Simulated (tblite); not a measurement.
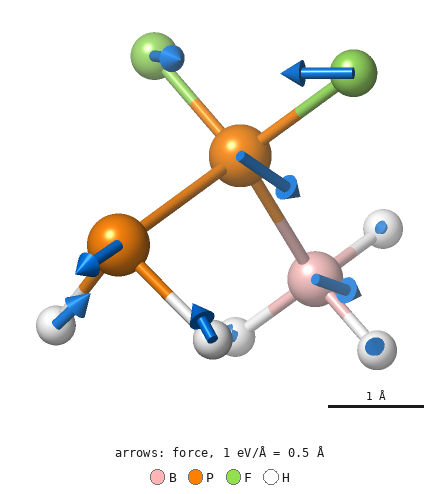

Starting geometry of BP₂H₅F₂ with the computed forces as blue arrows. The picture is a ball-and-stick view, seen from a free direction.

Level of theory: GFN2-xTB geometry optimisation, gas phase in tblite 0.8.0. 

### Is this structure relaxed? If not, where do the atoms go?

It isn't relaxed: the largest force vector, on a P atom, is 2.06 eV/Å. The final displacements follow the starting forces only in part (cosine between the two patterns 0.45). The largest move after the best rigid fit is that of an H atom, 0.32 Å. By element the largest moves are H 0.32 Å, P 0.27 Å, B 0.27 Å, F 0.26 Å. Among the contacts that change: F–P 1.684 → 1.611 Å, H–P 1.456 → 1.396 Å, B–P 1.876 → 1.925 Å, P–P 2.153 → 2.197 Å. Among the angles between lasting bonds that change: B–P–P 110.1° → 132.1°, F–P–F 109.2° → 93.8°, F–P–P 108.7° → 99.5°. The energy falls by 0.795 eV in 38 geometry steps. Cost: 0.14 s on 1 thread of Arm Neoverse V2, with other jobs on the host.
